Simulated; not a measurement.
# Si/GaP/CoSi2: a contact from a semiconductor to a metal, part 2 of 6

Is Si/GaP/CoSi2 a contact for electrons or for holes? The semiconductor is Si diamond(111), undoped, with its far face capped by hydrogen, and the metal is CoSi2 fluorite(111) turned by 180 degrees (type B), with GaP zinc blende(111) between them (whole bilayers). After relaxation the nearest pair at the metal is Si–Ga at 2.48 Å, along the normal. The common net has a side of 3.896 Å, which strains the semiconductor by +0.7 %, the layer between by +0.0 % and the metal by +2.8 %, against typed lattice constants near PBE's. The first steps treat the bulk crystals alone.

PBE DFT, plane waves, PAW files (the session's first sound run).

So far: The structure; The strained electrode, 6 atoms.

### 3. The strained electrode, 9 atoms

System of this step: CoSi2. The structure is trigonal, space group R-3m (No. 166). Conventional cell: a = 3.896 Å, b = 3.896 Å, c = 9.102 Å, α = 90.00°, β = 90.00°, γ = 120.00°. Nearest to Si lie 4 Co at 2.28 to 2.37 Å. Nearest to Co lie 8 Si at 2.28 to 2.37 Å. Farther neighbours are not listed.

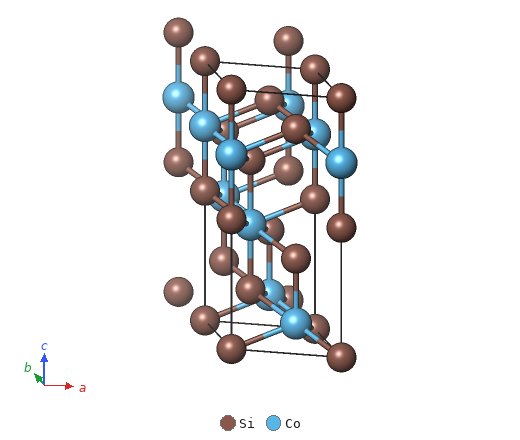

The cell of this step (silicon brown, cobalt blue). Bonds to atoms that aren't drawn are left out. 1×2×1 cells are drawn. Some periodic images of atoms are drawn too.

The electrode is held to the junction's net and relaxed along the normal; its spacing is used for the ideal lead layers.

Contents of input.yaml:

```yaml
crystal:
  lattice:
    - [3.896, 0.0, 0.0]
    - [-1.948, 3.3740349731, 0.0]
    - [0.0, 0.0, 9.102198532]
  atoms:
    - { symbol: Si, position: [0.0, 0.0, 0.0] }
    - { symbol: Co, position: [0.6666666667, 0.3333333333, 0.0833333333] }
    - { symbol: Si, position: [0.3333333333, 0.6666666667, 0.1666666667] }
    - { symbol: Si, position: [0.6666666667, 0.3333333333, 0.3333333333] }
    - { symbol: Co, position: [0.3333333333, 0.6666666667, 0.4166666667] }
    - { symbol: Si, position: [0.0, 0.0, 0.5] }
    - { symbol: Si, position: [0.3333333333, 0.6666666667, 0.6666666667] }
    - { symbol: Co, position: [0.0, 0.0, 0.75] }
    - { symbol: Si, position: [0.6666666667, 0.3333333333, 0.8333333333] }
kpoints:
  mp_grid: { grid: [12, 12, 3] }
scf:
  occupations: { method: fermi_dirac, width: 0.1 }
  max_iter: 150
hamiltonian:
  xc: pbe
relax:
  f_tol: 0.01
  max_steps: 40
  cell: { fix: [a, b, angles] }
```

Launch:

```console
$ dft run input.yaml --threads 8 --pin off --max-ram 24576MiB --backend cpu --events-out ev --progress --plain --runs-dir out
```

Numbers of over 12 decimals in the logs are rounded to 6 here.

What it wrote:

```text
[...]
Crystal: 9 atoms, lattice volume = 119.651 Å³
Basis set: ecut = 420 eV, 2359 PW (Γ), exchange–correlation on 54×54×128 points (8 copies of the dense FFT grid, shifted against one another)
Bands: 47, of which v1, the nominal top of the filled ones, is band 38 counted from 1 (37 counted from 0)
Symmetry: 36 space group operations
[...]
k-points: 50 of 432
[...]
SCF iter   1: F=—  HF=-19197.361780 eV  |F-HF|=—  |Δ(HF+E_count)|=         —  Δρ=3.36e-3  dr2=1.41e-2  ethr=1.77e-3  ⟨swp⟩=7.3  Hψ=9896  notcnv=0  defer=9
[...]
SCF iter   9: F=-19197.362935 eV  HF=-19197.362935 eV  |F-HF|=2.61e-8  |Δ(HF+E_count)|=   1.65e-8  Δρ=6.06e-6  dr2=3.14e-8  ethr=1.33e-10  ⟨swp⟩=3.0  Hψ=7738  notcnv=0
SCF 1 converged in 9 iterations: F = -19197.362935 eV  dr2 = 3.14e-8
[...]
relax step   1: F+E_penalty+E_count = -19197.36293515 eV  Δ(F+E_penalty+E_count) = +0.000e0 eV  max|allowed force component| = 4.585e-1 eV/Å  Δτ_max = 0.0000 Å  P = -5.328 GPa  Ω = 119.651 Å³  fix = [a, b, alpha, beta, gamma]  reactions: a -10.026, b -10.026 GPa  (9 SCF iters, dr2 threshold 1.00e-7 eV, accepted)
Crystal: 9 atoms, lattice volume = 119.784 Å³
[...]
SCF iter   6: F=-19197.397410 eV  HF=-19197.397410 eV  |F-HF|=4.18e-9  |Δ(HF+E_count)|=   4.54e-9  Δρ=2.82e-6  dr2=1.26e-8  ethr=1.49e-10  ⟨swp⟩=1.4  Hψ=7087  notcnv=0
SCF 2 converged in 6 iterations: F = -19197.397410 eV  dr2 = 1.26e-8
relax step   2: F+E_penalty+E_count = -19197.39740995 eV  Δ(F+E_penalty+E_count) = -3.447e-2 eV  max|allowed force component| = 2.755e-1 eV/Å  Δτ_max = 0.0145 Å  P = -5.690 GPa  Ω = 119.784 Å³  energy of the carried Pulay correction = -5.591e-5 eV  fix = [a, b, alpha, beta, gamma]  reactions: a -9.673, b -9.673 GPa  (6 SCF iters, dr2 threshold 9.00e-7 eV, accepted)
Crystal: 9 atoms, lattice volume = 119.852 Å³
[...]
SCF iter   6: F=-19197.417574 eV  HF=-19197.417574 eV  |F-HF|=1.99e-9  |Δ(HF+E_count)|=   2.24e-8  Δρ=3.04e-6  dr2=8.47e-9  ethr=1.11e-10  ⟨swp⟩=1.9  Hψ=7071  notcnv=0
SCF 3 converged in 6 iterations: F = -19197.417574 eV  dr2 = 8.47e-9
relax step   3: F+E_penalty+E_count = -19197.41757407 eV  Δ(F+E_penalty+E_count) = -2.016e-2 eV  max|allowed force component| = 2.064e-3 eV/Å  Δτ_max = 0.0239 Å  P = -5.931 GPa  Ω = 119.852 Å³  energy of the carried Pulay correction = -8.455e-5 eV  fix = [a, b, alpha, beta, gamma]  reactions: a -8.949, b -8.949 GPa  (6 SCF iters, dr2 threshold 9.00e-7 eV, accepted)
[...]
relax step   4: F+E_penalty+E_count = -19197.41756400 eV  Δ(F+E_penalty+E_count) = +1.007e-5 eV  max|allowed force component| = 3.425e-4 eV/Å  Δτ_max = 0.0002 Å  P = -5.992 GPa  Ω = 119.899 Å³  energy of the carried Pulay correction = -1.044e-4 eV  fix = [a, b, alpha, beta, gamma]  reactions: a -8.974, b -8.974 GPa  (6 SCF iters, dr2 threshold 2.75e-8 eV, accepted)
[...]
SCF iter   1: F=—  HF=-19197.417635 eV  |F-HF|=—  |Δ(HF+E_count)|=         —  Δρ=9.34e-5  dr2=2.22e-7  ethr=4.78e-6  ⟨swp⟩=2.8  Hψ=14549  notcnv=0
eigensolver tolerance schedule: the retry pair's looser diagonalisation over-reported the residual by 16146.20 of it (diagonalisation noise at an unbounded share of the residual, at the tolerance the schedule requests for it); recorded, not acted on — ethr = c·dr2/N_el stays at c = 1.0e-1
[...]
SCF iter   2: F=—  HF=-19197.417651 eV  |F-HF|=—  |Δ(HF+E_count)|=   1.60e-5  Δρ=4.77e-5  dr2=7.17e-8  ethr=2.96e-10  ⟨swp⟩=3.1  Hψ=5315  notcnv=0
[...]
SCF iter   6: F=-19197.417667 eV  HF=-19197.417667 eV  |F-HF|=1.09e-11  |Δ(HF+E_count)|=  1.06e-10  Δρ=1.38e-7  dr2=1.40e-11  ethr=1.00e-12  ⟨swp⟩=4.0  Hψ=7400  notcnv=0
SCF 5 converged in 6 iterations: F = -19197.417667 eV  dr2 = 1.40e-11
relax step   5: F+E_penalty+E_count = -19197.41766693 eV  Δ(F+E_penalty+E_count) = -1.029e-4 eV  max|allowed force component| = 3.347e-4 eV/Å  Δτ_max = 0.0000 Å  P = -5.991 GPa  Ω = 119.899 Å³  fix = [a, b, alpha, beta, gamma]  reactions: a -8.974, b -8.974 GPa  stress off target by 2.66e-2 GPa on what of the cell is left free  SCF on the basis re-selected at this cell (its energy is not comparable with the rows above)  (6 SCF iters)
[...]
SCF converged after 6 iterations
Free energy (F): -19197.417667 eV
[...]
Internal energy: -19197.311259 eV  (E = F + TS)
E sigma→0 (E₀):  -19197.364463 eV
Entropy (-TS):   -0.106408 eV (-11.823 meV/atom)
Fermi energy:    12.250015 eV
[...]
--- Forces (eV/Å), atoms counted from 1 ---
  atom   1  Si     0.00000000    -0.00000000     0.00033470
  atom   2  Co     0.00000000     0.00000000    -0.00000000
  atom   3  Si    -0.00000000     0.00000000    -0.00033470
  atom   4  Si     0.00000000    -0.00000000     0.00033470
  atom   5  Co    -0.00000000    -0.00000000     0.00000000
  atom   6  Si    -0.00000000     0.00000000    -0.00033470
  atom   7  Si    -0.00000000    -0.00000000     0.00033470
  atom   8  Co     0.00000000     0.00000000     0.00000000
  atom   9  Si     0.00000000     0.00000000    -0.00033470
  max |Σ_I F_I| component: 8.64e-17 eV/Å
--- Stress (GPa, compression-positive) ---
       -8.973744      -0.000000       0.000000
       -0.000000      -8.973744      -0.000000
        0.000000      -0.000000      -0.026584
  P = ⅓ Tr σ = -5.9914 GPa (-59.914 kbar)
--- Relaxed structure (4 steps of the walk, 4 accepted, 1 SCFs on fresh bases) ---
[...]
cell:  # Å, volume = 119.8991 Å³
    - [3.896000, 0, 0]
    - [-1.948000, 3.374035, 0]
    - [0, 0, 9.121101]
  atoms:
    - { symbol: Si, position: [-7.254683369779165e-19, 0, 0.00419539] }
    - { symbol: Co, position: [0.666667, 0.333333, 0.083333] }
    - { symbol: Si, position: [0.333333, 0.666667, 0.162471] }
    - { symbol: Si, position: [0.666667, 0.333333, 0.337529] }
    - { symbol: Co, position: [0.333333, 0.666667, 0.416667] }
    - { symbol: Si, position: [7.254683369779168e-19, 0, 0.495805] }
    - { symbol: Si, position: [0.333333, 0.666667, 0.670862] }
    - { symbol: Co, position: [0, 0, 0.750000] }
    - { symbol: Si, position: [0.666667, 0.333333, 0.829138] }
```

The job ended after 9.3 s (8 threads of Arm Neoverse V2, shared host; peak memory 0.74 GiB).

This run has no spin polarisation, although Co can carry a moment.

Relaxation path:

```csv
step,energy less that of the first step (eV),largest force component (eV/Å),pressure (GPa),volume (Å³)
1,0.0000,0.4585,-5.33,119.65
2,-0.0345,0.2755,-5.69,119.78
3,-0.0546,0.0021,-5.93,119.85
4,-0.0546,0.0003,-5.99,119.90
5*,-0.0547,0.0003,-5.99,119.90
```

Relaxation steps marked * repeat the geometry before them on a plane-wave basis chosen anew for their cell, so energy and pressure can jump there.

Forces are held to the 36 operations that the run works with; a distortion that breaks them can't arise in this run.

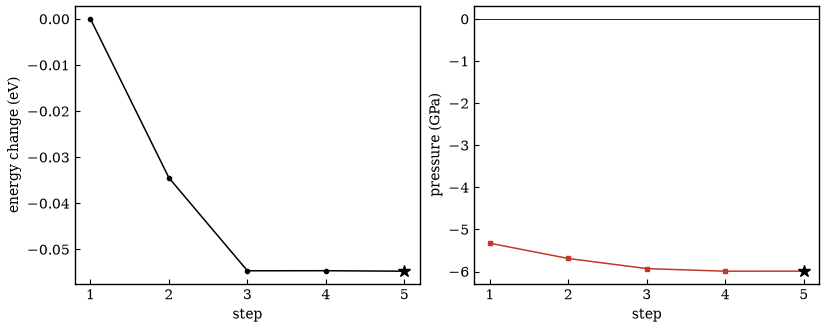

Energy and pressure along the relaxation. Stars mark steps on a basis chosen anew.

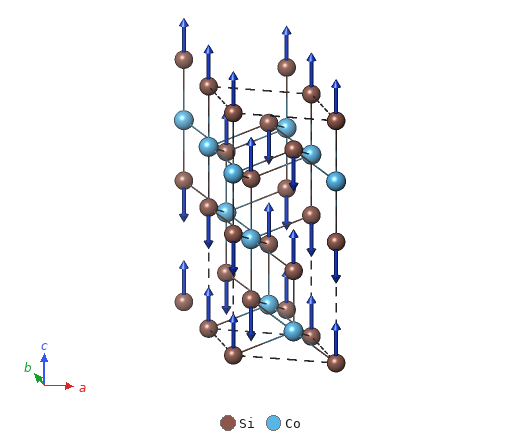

Displacements in the relaxation, exaggerated, measured against the changing cell; the longest in the cell stands for 0.04 Å. Bonds to atoms that aren't drawn are left out. 1×2×1 cells are drawn. Some periodic images of atoms are drawn too.

```csv
"conventional cell, symmetrised",before,after,change
a (Å),3.896,3.896,-0.0 %
b (Å),3.896,3.896,-0.0 %
c (Å),9.102,9.121,+0.2 %
volume (Å³/atom),13.29,13.32,+0.2 %
```

The atoms that moved most (Å, as changes of fractional coordinates times the final cell):

```csv
atom,dx,dy,dz,length
Si3,0.000,0.000,-0.038,0.038
Si1,0.000,0.000,0.038,0.038
Si4,0.000,0.000,0.038,0.038
Si6,0.000,0.000,-0.038,0.038
Si9,0.000,0.000,-0.038,0.038
Si7,0.000,0.000,0.038,0.038
```

This step gave:

- free energy: -19197.4177 eV
- Fermi energy: 12.25 eV
- pressure: -5.991 GPa

The relaxation ends with a largest force component of 3.4e-4 eV/Å.

[end of part 2 of 6]

[Logs are printed without paths, hosts, clocks, repeated set-up lines and the standing remarks that a program may print on its own settings, such as how far it seeks lower states.]

[Hosts, paths, dates, database ids (printed as entryN), source tags and the programs' standing remarks are cut or masked in the printed files.]
